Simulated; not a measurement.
**WS2: how the settings move a single-point run**

Aim: see which settings change the result for WS2, by how much, and at what cost. The cell is built on a prototype (CdCl2 type) and needn't be the phase found in nature.

Program: an electronic-structure code. Level of theory: reference: DFT, HSE06, plane waves, PAW. These are calculated values, not measurements.

2 further runs of the same task are left out: 2 that didn't finish.

## 1. The system as given

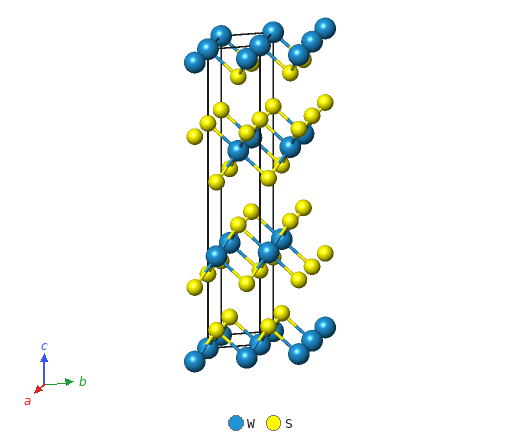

Start, viewed slightly off an axis; tungsten blue, sulfur yellow. 2×2×1 cells are drawn. Atoms on the faces are drawn again on the opposite ones. The cell drawn here is the conventional one.

As a file:

```
CELL_PARAMETERS angstrom
1.59860 0.92295 6.08710
-1.59860 0.92295 6.08710
0.00000 -1.84590 6.08710
ATOMIC_POSITIONS crystal
W 0.00000 0.00000 0.00000
S 0.24773 0.24773 0.24773
S 0.75227 0.75227 0.75227
```

## 2. Baseline

The input, input.yaml:

```yaml
crystal:
  lattice:
    - [1.5985959956, 0.9229498284, 6.0871024982]
    - [-1.5985959956, 0.9229498284, 6.0871024982]
    - [0.0, -1.8458996568, 6.0871024982]
  atoms:
    - { symbol: W, position: [0.0, 0.0, 0.0] }
    - { symbol: S, position: [0.2477300228, 0.2477300228, 0.2477300228] }
    - { symbol: S, position: [0.7522699772, 0.7522699772, 0.7522699772] }
kpoints:
  mp_grid: { grid: [4, 4, 4] }
hamiltonian:
  xc: hse06
scf:
  occupations: { method: fermi_dirac, width: 0.02 }
  n_extra_bands: 4
output:
  forces: true
  stress: true
  eigenvalues: true
  write_density: true
  write_potential: true
  elf: true
  volumetric_format: npy
```

Command:

```console
$ dft run input.yaml --threads 4 --pin off --max-ram 3686MiB --backend cpu --events-out ev --progress --plain --runs-dir out
```

The program printed, cut to the lines that bear on the results:

```text
Warning: output.stress: scf.convergence.dr2_threshold = 1e-7 eV (the SCF's general default) is looser than the 3e-10 eV advised for a printed stress (1e-10 eV for each atom of the cell: 3). What an SCF threshold leaves in a stress goes as its square root, and in the free energy as the [...]
Warning: output.stress: scf.exx.energy_threshold = 1e-6 eV is looser than the 3e-8 eV advised for a stress under a hybrid functional (1e-8 eV for each atom of the cell: 3). Every SCF of the exchange loop can meet its threshold on dr2 while the loop round them stops early: no threshold on [...]
Warning: RAYON_NUM_THREADS=4 ignored (pool sized by the plan → 4); use --threads N
[...]
scf.n_extra_bands = 4 over 13 filled bands (N_el = 26.0): the run solves 17 bands
[...]
Pseudopotentials: kind: paw
Pseudopotential: W, paw, valence charge 14, recommended cutoff 420 eV (normal), W.paw
Pseudopotential: S, paw, valence charge 6, recommended cutoff 420 eV (normal), S.paw
Functional definition: HSE06
[...]
Crystal: 3 atoms, lattice volume = 53.886 Å³
Basis set: ecut = 420 eV, 1071 PW (Γ), FFT grids on a1−a2, a2, −a2+a3, exchange–correlation on 48×90×48 points (8 copies of the dense FFT grid, shifted against one another)
Bands: 17, of which v1, the nominal top of the filled ones, is band 13 counted from 1 (12 counted from 0)
Symmetry: 12 space group operations
Space group: R-3m (ITA 166), of the structure as read, at distance tolerance 3.8e-5 Å
k-points: 13 of 64
[...]
SCF iter   1: F=—  HF=-12190.393941 eV  |F-HF|=—  |Δ(HF+E_count)|=         —  Δρ=7.42e-3  dr2=6.00e-2  ethr=1.77e-3  ⟨swp⟩=5.9  Hψ=918  notcnv=0
[...]
Frozen-core exchange: fock
[...]
SCF 2 stopped early in 6 iterations: F = -12192.177874 eV  dr2 = 3.11e-7
[...]
hybrid outer 1: dexx = +6.132e-3 eV, tail = 7.08e-6 eV
[...]
Frozen-core exchange: fock
[...]
SCF iter   5: F=-12192.177868 eV  HF=-12192.177868 eV  |F-HF|=2.80e-10  |Δ(HF+E_count)|=   1.43e-9  Δρ=8.09e-7  dr2=3.89e-10  ethr=3.11e-11  ⟨swp⟩=3.2  Hψ=470  notcnv=0  defer=1
[...]
hybrid outer 2: dexx = +1.756e-7 eV, tail = 4.07e-9 eV, Δε = 1.49e-3 eV (about 3.46e-5 eV left of the loop's levels), ΔF = 8.67e-4 eV/Å (tail 3.16e-4)
hybrid SCF converged: 2 outer / 11 inner (+8 warm-up), last move |dexx| = 1.76e-7 eV, tail = 4.07e-9 eV
Stability not checked: this state was not tested for a lower state beside it, because the functional holds exact exchange (a hybrid, or Hartree-Fock), whose exchange loop this test does not read (fock_operator; see scf.lower_state_search)
Free energy (F): -12192.177868 eV
Frozen-core exchange: fock
[...]
E sigma→0 (E₀):  -12192.174963 eV
Entropy (-TS):   -0.005811 eV (-1.937 meV/atom)
Fermi energy:    11.715411 eV
[...]
--- Forces (eV/Å), atoms counted from 1 ---
  atom   1  W     -0.00000000     0.00000000     0.00000000
  atom   2  S      0.00000000     0.00000000     0.43234532
  atom   3  S      0.00000000    -0.00000000    -0.43234532
[...]
--- Stress (GPa, compression-positive) ---
        0.482650       0.000000       0.000000
        0.000000       0.482650       0.000000
        0.000000       0.000000      -1.840916
  P = ⅓ Tr σ = -0.2919 GPa (-2.919 kbar)
--- Band table (eV; the first three rows and the last of 13) ---
  k-point 0: bands = ["-67.3609", "-30.1490", "-30.1018", "-30.1018", "-5.9188", "-3.8199", "2.8271", "6.7038", "6.7038", "9.2176", "10.1771", "10.6448", "10.6448", "10.9108", "10.9108", "15.6593", "15.6593"]
[...]
```

Wall time 8.1 s (4 threads of Arm Neoverse V2, shared host); peak memory 0.81 GiB.

## 3. Variant: mp_grid.grid [6, 6, 6], xc pbesol, accuracy low

input.yaml, as its differences from that of step 2:

```diff
@@ -10,5 +10,5 @@
 kpoints:
-  mp_grid: { grid: [4, 4, 4] }
+  mp_grid: { grid: [6, 6, 6] }
 hamiltonian:
-  xc: hse06
+  xc: pbesol
 scf:
@@ -20,5 +20,2 @@
   eigenvalues: true
-  write_density: true
-  write_potential: true
-  elf: true
-  volumetric_format: npy
+accuracy: low
```

Command:

```console
$ dft run input.yaml --threads 4 --pin off --max-ram 3686MiB --backend cpu --events-out ev --progress --plain --runs-dir out
```

The program printed, cut to the lines that bear on the results:

```text
Warning: RAYON_NUM_THREADS=4 ignored (pool sized by the plan → 4); use --threads N
[...]
scf.n_extra_bands = 4 over 13 filled bands (N_el = 26.0): the run solves 17 bands
[...]
[... 3 set-up lines as earlier in the session ...]
Functional definition: PBEsol
[...]
Crystal: 3 atoms, lattice volume = 53.886 Å³
Basis set: ecut = 420 eV, 1071 PW (Γ), FFT grids on a1−a3, a2−a3, a3, exchange–correlation on 48×48×90 points (8 copies of the dense FFT grid, shifted against one another)
Bands: 17, of which v1, the nominal top of the filled ones, is band 13 counted from 1 (12 counted from 0)
[... 2 set-up lines as earlier in the session ...]
k-points: 32 of 216
[...]
SCF iter   6: F=-12028.231956 eV  HF=-12028.231956 eV  |F-HF|=4.44e-9  |Δ(HF+E_count)|=   4.71e-8  Δρ=5.61e-6  dr2=2.60e-8  ethr=3.85e-10  ⟨swp⟩=6.3  Hψ=2533  notcnv=0
[...]
SCF converged after 6 iterations
Free energy (F): -12028.231956 eV
[...]
E sigma→0 (E₀):  -12028.231482 eV
Entropy (-TS):   -0.000949 eV (-0.316 meV/atom)
Fermi energy:    11.411833 eV
[...]
--- Forces (eV/Å), atoms counted from 1 ---
  atom   1  W     -0.00000000     0.00000000     0.00000000
  atom   2  S      0.00000000     0.00000000     0.07688676
  atom   3  S      0.00000000    -0.00000000    -0.07688676
[...]
--- Stress (GPa, compression-positive) ---
       -2.701073       0.000000       0.000000
        0.000000      -2.701073       0.000000
        0.000000       0.000000      -0.689482
  P = ⅓ Tr σ = -2.0305 GPa (-20.305 kbar)
--- Band table (eV; the first three rows and the last of 32) ---
  k-point 0: bands = ["-63.1977", "-27.3783", "-27.3759", "-27.3759", "-3.9998", "-2.0768", "3.9018", "7.3887", "7.3887", "9.7491", "10.3379", "10.8021", "10.8021", "11.1916", "11.1916", "15.0599", "15.0599"]
[...]
```

Run time: 0.67 s. Hardware: 4 threads of Arm Neoverse V2, shared host; peak memory 0.34 GiB.

Total energies don't compare across a change of functional; the pressure goes from -0.3 to -2.0 GPa and the largest force goes from 0.43 to 0.08 eV/Å. The k-point mesh and accuracy level changed too.

## 4. Variant: exchange pbe, correlation pbe, coeff 0.05, omega 0.1

input.yaml, as its differences from that of step 2:

```diff
@@ -12,3 +12,3 @@
 hamiltonian:
-  xc: hse06
+  xc: { exchange: pbe, correlation: pbe, exx: { coeff: 0.05, omega: 0.1 } }
 scf:
@@ -20,5 +20 @@
   eigenvalues: true
-  write_density: true
-  write_potential: true
-  elf: true
-  volumetric_format: npy
```

Command:

```console
$ dft run input.yaml --threads 4 --pin off --max-ram 3686MiB --backend cpu --events-out ev --progress --plain --runs-dir out
```

The program printed, cut to the lines that bear on the results:

```text
Warning: output.stress: scf.convergence.dr2_threshold = 1e-7 eV (the SCF's general default) is looser than the 3e-10 eV advised for a printed stress (1e-10 eV for each atom of the cell: 3). What an SCF threshold leaves in a stress goes as its square root, and in the free energy as the [...]
Warning: output.stress: scf.exx.energy_threshold = 1e-6 eV is looser than the 3e-8 eV advised for a stress under a hybrid functional (1e-8 eV for each atom of the cell: 3). Every SCF of the exchange loop can meet its threshold on dr2 while the loop round them stops early: no threshold on [...]
Warning: RAYON_NUM_THREADS=4 ignored (pool sized by the plan → 4); use --threads N
[...]
scf.n_extra_bands = 4 over 13 filled bands (N_el = 26.0): the run solves 17 bands
[...]
[... 3 set-up lines as earlier in the session ...]
Functional definition: unnamed
[...]
Crystal: 3 atoms, lattice volume = 53.886 Å³
[...]
hybrid outer 2: dexx = +1.576e-10 eV, tail = 6.30e-9 eV, Δε = 5.12e-5 eV (about 2.71e-5 eV left of the loop's levels), ΔF = 7.28e-5 eV/Å (tail 5.90e-4)
hybrid SCF converged: 2 outer / 8 inner (+8 warm-up), last move |dexx| = 1.58e-10 eV, tail = 6.30e-9 eV
Stability not checked: this state was not tested for a lower state beside it, because the functional holds exact exchange (a hybrid, or Hartree-Fock), whose exchange loop this test does not read (fock_operator; see scf.lower_state_search)
Free energy (F): -12190.731506 eV
Frozen-core exchange: fock
[...]
E sigma→0 (E₀):  -12190.728618 eV
Entropy (-TS):   -0.005777 eV (-1.926 meV/atom)
Fermi energy:    11.768078 eV
[...]
--- Forces (eV/Å), atoms counted from 1 ---
  atom   1  W      0.00000000     0.00000000     0.00000000
  atom   2  S      0.00000000     0.00000000     0.05776189
  atom   3  S     -0.00000000    -0.00000000    -0.05776189
[...]
--- Stress (GPa, compression-positive) ---
        3.609513       0.000000       0.000000
        0.000000       3.609513       0.000000
        0.000000       0.000000       1.852162
  P = ⅓ Tr σ = 3.0237 GPa (30.237 kbar)
--- Band table (eV; the first three rows and the last of 13) ---
  k-point 0: bands = ["-64.0071", "-27.9106", "-27.9013", "-27.9013", "-4.3423", "-2.3999", "3.7485", "7.3099", "7.3099", "9.6738", "10.3963", "10.8533", "10.8533", "11.1843", "11.1843", "15.2990", "15.2990"]
[...]
```

Run time: 7.1 s. Hardware: 4 threads of Arm Neoverse V2, shared host; peak memory 0.8 GiB.

Total energies don't compare across a change of functional; the pressure goes from -0.3 to 3.0 GPa and the largest force goes from 0.43 to 0.06 eV/Å. At this fixed cell a higher pressure means that this functional prefers a larger volume than the reference.

## 5. Changing settings: exchange pbe, correlation pbe, coeff 0.2, omega 0.3

input.yaml, as its differences from that of step 2:

```diff
@@ -12,3 +12,3 @@
 hamiltonian:
-  xc: hse06
+  xc: { exchange: pbe, correlation: pbe, exx: { coeff: 0.2, omega: 0.3 } }
 scf:
@@ -20,5 +20 @@
   eigenvalues: true
-  write_density: true
-  write_potential: true
-  elf: true
-  volumetric_format: npy
```

Command:

```console
$ dft run input.yaml --threads 4 --pin off --max-ram 3686MiB --backend cpu --events-out ev --progress --plain --runs-dir out
```

The program printed, cut to the lines that bear on the results:

```text
Warning: output.stress: scf.convergence.dr2_threshold = 1e-7 eV (the SCF's general default) is looser than the 3e-10 eV advised for a printed stress (1e-10 eV for each atom of the cell: 3). What an SCF threshold leaves in a stress goes as its square root, and in the free energy as the [...]
Warning: output.stress: scf.exx.energy_threshold = 1e-6 eV is looser than the 3e-8 eV advised for a stress under a hybrid functional (1e-8 eV for each atom of the cell: 3). Every SCF of the exchange loop can meet its threshold on dr2 while the loop round them stops early: no threshold on [...]
Warning: RAYON_NUM_THREADS=4 ignored (pool sized by the plan → 4); use --threads N
[...]
scf.n_extra_bands = 4 over 13 filled bands (N_el = 26.0): the run solves 17 bands
[...]
[... 4 set-up lines as earlier in the session ...]
[...]
Crystal: 3 atoms, lattice volume = 53.886 Å³
[...]
hybrid outer 2: dexx = +5.948e-8 eV, tail = 4.21e-9 eV, Δε = 8.37e-4 eV (about 3.14e-5 eV left of the loop's levels), ΔF = 5.24e-4 eV/Å (tail 5.04e-4)
hybrid SCF converged: 2 outer / 11 inner (+9 warm-up), last move |dexx| = 5.95e-8 eV, tail = 4.21e-9 eV
Stability not checked: this state was not tested for a lower state beside it, because the functional holds exact exchange (a hybrid, or Hartree-Fock), whose exchange loop this test does not read (fock_operator; see scf.lower_state_search)
Free energy (F): -12191.819548 eV
Frozen-core exchange: fock
[...]
E sigma→0 (E₀):  -12191.816394 eV
Entropy (-TS):   -0.006307 eV (-2.102 meV/atom)
Fermi energy:    11.725739 eV
[...]
--- Forces (eV/Å), atoms counted from 1 ---
  atom   1  W      0.00000000     0.00000000    -0.00000000
  atom   2  S      0.00000000     0.00000000     0.31701465
  atom   3  S      0.00000000    -0.00000000    -0.31701465
[...]
--- Stress (GPa, compression-positive) ---
        1.597099       0.000000       0.000000
        0.000000       1.597099       0.000000
        0.000000       0.000000      -0.664732
  P = ⅓ Tr σ = 0.8432 GPa (8.432 kbar)
--- Band table (eV; the first three rows and the last of 13) ---
  k-point 0: bands = ["-66.3384", "-29.4159", "-29.3750", "-29.3750", "-5.3481", "-3.2984", "3.2299", "6.9880", "6.9880", "9.4317", "10.3012", "10.7643", "10.7643", "11.0465", "11.0465", "15.4754", "15.4754"]
[...]
```

Wall time 7.6 s (4 threads of Arm Neoverse V2, shared host); peak memory 0.8 GiB.

After a change of functional the difference of the totals has no physical meaning; the pressure goes from -0.3 to 0.8 GPa and the largest force goes from 0.43 to 0.32 eV/Å. At this fixed cell a higher pressure means that this functional prefers a larger volume than the reference.

[end of part 1 of 2]
